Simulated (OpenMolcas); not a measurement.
# SOS-MP2/ANO-L-VTZP (RICD fitting) run of BSiH4F (SMILES B[SiH2]F)

Aim: the energy difference between two shapes of BSiH4F at SOS-MP2/ANO-L-VTZP (RICD fitting), from 2 runs. 

Program for the calculation: OpenMolcas 26.06.

## Step 1: The system as given

BSiH4F: 7 atoms, total charge 0, spin state singlet. As SMILES, `B[SiH2]F`. Geometry: relaxed at GFN2-xTB.

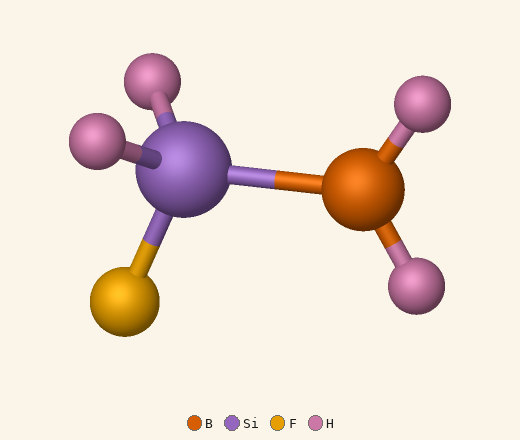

Viewed from a chosen angle; boron orange, silicon purple, fluorine amber, hydrogen pink.

## Step 2: A single-point energy at SOS-MP2/ANO-L-VTZP (RICD fitting)

run.inp reads:

```
&GATEWAY
Coord
7
bohr
B     -1.80665376     0.53692788    -1.30196461
Si     1.13893794    -0.16538883     0.79534793
F      1.37505921    -3.17379503     1.37169550
H     -3.15735441    -1.06006077    -2.01537401
H     -2.30837605     2.60426937    -1.89925034
H      1.13576320     0.88295563     3.36227631
H      3.62262388     0.37509174    -0.31273078
Basis = ANO-L-VTZP
Group = NoSym
RICD
&SEWARD
&SCF
PrOrbitals = 0
&MBPT2
SOSMP2
Frozen = 7
```

Command:

```sh
$ export MOLCAS_MEM=1860
$ pymolcas run.inp > run.log
```

The program printed:

```text
--- Start Module: gateway ---
[...]
--- Stop Module: gateway /rc=_RC_ALL_IS_WELL_ ---
[...]
      Basis functions          150
[...]
--- Start Module: scf ---
[...]
       Convergence after  10 Iterations
[...]
::    Total SCF energy                               -415.4777524738
[...]
      Total spin, S                                     0.0000000000
[...]
      Total electronic charge=   32.000000
      Total            charge=   -0.000000
[...]
      Dipole Moment (debye):
      Origin of the operator (angstrom)=    0.3190   -0.4795    0.2825
                   X= -8.3256E-01               Y=  1.8434E+00               Z= -8.2088E-01           Total=  2.1830E+00
      Quadrupole Moment (debye*angstrom):
[...]
--- Stop Module: scf /rc=_RC_ALL_IS_WELL_ ---
[...]
--- Start Module: mbpt2 ---
[...]
WARNING!
Default frozen orbitals as non valence orbitals is overwritten by user input.
Default values:   4
[...]
::    Total MBPT2 energy                             -415.9522887547
[...]
--- Stop Module: mbpt2 /rc=_RC_ALL_IS_WELL_ ---
[...]
```

Wall time 13 s (1 thread of Arm Neoverse V2, shared host); peak memory 0.24 GiB.

## Step 3: The distorted shape

run.inp reads:

```
&GATEWAY
  Coord
  7
  bohr
  B     -1.66681970     0.57335613    -1.33862907
  Si     1.03857836    -0.06688308     0.79602256
  F      1.34371433    -3.15801770     1.37290493
  H     -3.08960962    -1.04761125    -2.05303248
  H     -2.38139885     2.68023447    -1.86585132
  H      1.10442776     0.83990011     3.34759503
  H      3.66594396     0.43037946    -0.27568648
  Basis
  ANO-L-VTZP
  Group
  NoSym
  RICD

&SEWARD

&SCF
  PrOrbitals
  0

&MBPT2
  SOSMP2
  Frozen
  7
```

Command:

```sh
$ export MOLCAS_MEM=1860
$ pymolcas run.inp > run.log
```

The program printed:

```text
--- Start Module: gateway ---
[...]
--- Stop Module: gateway /rc=_RC_ALL_IS_WELL_ ---
[...]
      Basis functions          150
[...]
--- Start Module: scf ---
[...]
       Convergence after  11 Iterations
[...]
::    Total SCF energy                               -415.4617439220
[...]
      Total spin, S                                     0.0000000000
[...]
      Total electronic charge=   32.000000
      Total            charge=   -0.000000
[...]
      Dipole Moment (debye):
      Origin of the operator (angstrom)=    0.3032   -0.4491    0.2796
                   X= -1.0329E+00               Y=  2.1801E+00               Z= -8.5873E-01           Total=  2.5607E+00
      Quadrupole Moment (debye*angstrom):
[...]
--- Stop Module: scf /rc=_RC_ALL_IS_WELL_ ---
[...]
--- Start Module: mbpt2 ---
[...]
WARNING!
Default frozen orbitals as non valence orbitals is overwritten by user input.
Default values:   4
[...]
::    Total MBPT2 energy                             -415.9403522724
[...]
--- Stop Module: mbpt2 /rc=_RC_ALL_IS_WELL_ ---
[...]
```

Run time: 13 s. Hardware: 1 thread of Arm Neoverse V2, shared host; peak memory 0.24 GiB.

## Step 4: Outcome

At SOS-MP2/ANO-L-VTZP (RICD fitting), 7 core orbitals frozen:

| quantity | value |
| --- | --- |
| first shape: total energy | -415.95229 Eh |
| first shape: dipole moment (mean-field density) | 2.18 D |
| first shape: HOMO energy (Hartree–Fock orbitals) | -12.08 eV |
| first shape: LUMO energy (Hartree–Fock orbitals) | 0.40 eV |
| first shape: HOMO–LUMO gap (Hartree–Fock orbitals) | 12.48 eV |
| first shape: correlation energy (7 core orbitals frozen) | -474.5 mEh |
| distorted shape: total energy | -415.94035 Eh |
| distorted shape: dipole moment (mean-field density) | 2.56 D |
| distorted shape: HOMO energy (Hartree–Fock orbitals) | -12.48 eV |
| distorted shape: LUMO energy (Hartree–Fock orbitals) | 0.23 eV |
| distorted shape: HOMO–LUMO gap (Hartree–Fock orbitals) | 12.70 eV |
| distorted shape: correlation energy (7 core orbitals frozen) | -478.6 mEh |
| energy change with the atoms displaced | 0.325 eV |

With the atoms displaced the energy rises by 0.32 eV (7.5 kcal/mol). The first shape isn't relaxed at this level, so the change isn't measured from a minimum. Mulliken charges (first shape) of the mean-field density run from -1.08 on B1 to +0.60 on Si2; they depend strongly on the basis.
